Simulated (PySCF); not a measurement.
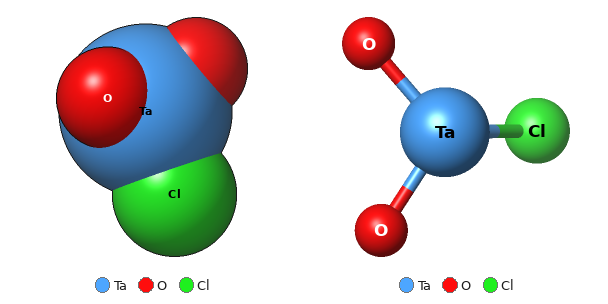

Both panels show the same species.

Charge 0, singlet. The computed structure is the end point of a PBE0/def2-TZVP with core potentials optimisation.

What is the molecular formula?

Answer. TaClO₂, 4 atoms: 1 tantalum, 1 chlorine and 2 oxygen.

Count the bonded pairs by element.

Answer. 2 O–Ta, 1 Cl–Ta. Sticks follow a distance rule.

Give the symmetry (Schoenflies symbol).

Answer. Cs.

How many atoms are distinct by symmetry?

Answer. 3: 1 Ta, 2 O, 1 Cl.

The parts below concern this one geometry. Atoms keep their numbers from picture to picture.

**Geometry**

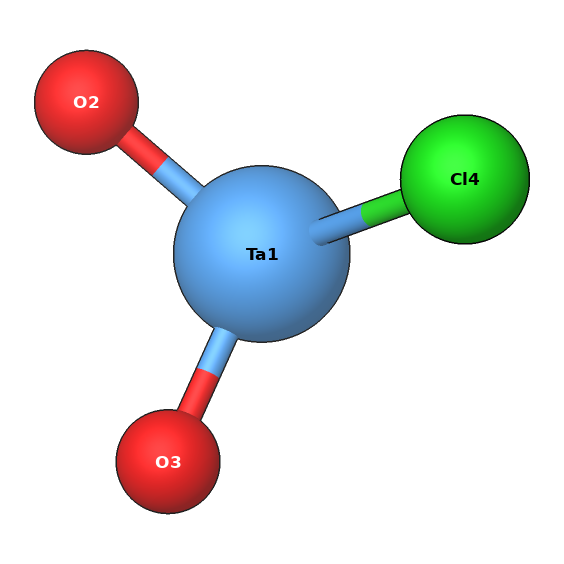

Numbered structure.

Give these bond angles: O2–Ta1–O3, O2–Ta1–Cl4.

```
     angle  degrees
 O2–Ta1–O3    106.4
O2–Ta1–Cl4    110.4
```

**Charges**

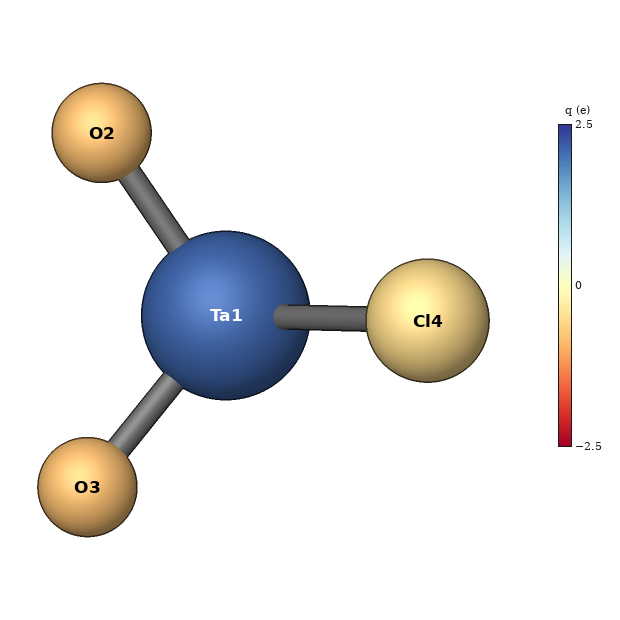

Atoms are coloured by their atomic polar tensor charges. Method: RKS-based PBE0, Ta def2-TZVP with ECP60, O def2-TZVP, Cl def2-TZVP; scalar-relativistic core potentials; density fitting (PySCF 2.14.0).

Give the atomic polar tensor charges atom by atom.

```tsv
atom	value (e)
Ta1	2.10
O2	−0.79
O3	−0.79
Cl4	−0.53
```

**Electronic properties**

Level of theory: RKS-based PBE0, Ta def2-TZVP with ECP60, O def2-TZVP, Cl def2-TZVP; scalar-relativistic core potentials; density fitting (PySCF 2.14.0).

What is the mean static polarisability?

Answer. 49.9 bohr³.

Estimate the HOMO energy (Kohn–Sham orbital).

Answer. −8.46 eV.

Give the dipole moment at this level.

Answer. 5.50 D.

What is the LUMO energy (Kohn–Sham orbital)?

Answer. −4.10 eV.

**Bond orders**

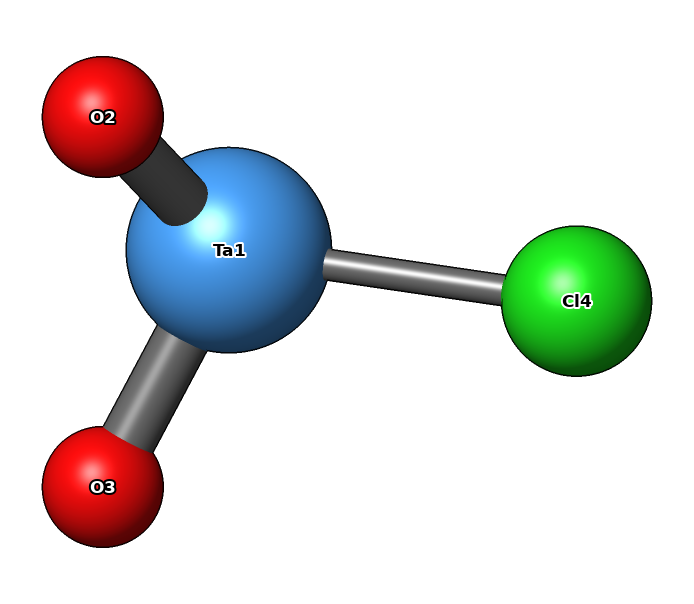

The thickness of each stick grows with its Mayer bond order. Level of theory: PBE0/def2-TZVP, core potentials on Ta (PySCF 2.14.0).

List the Mayer bond orders of Ta1–O2, Ta1–Cl4 (one bond of each equivalent set).

| bond | Mayer order | length (Å) |
| --- | --- | --- |
| Ta1–O2 | 2.12 | 1.725 |
| Ta1–Cl4 | 1.05 | 2.314 |

The search tried a few shapes and spins; others may lie lower.

The PySCF run behind this (4 atoms in its input) took 56 s of wall time on 4 threads of Arm Neoverse V1. The host was shared with other jobs.
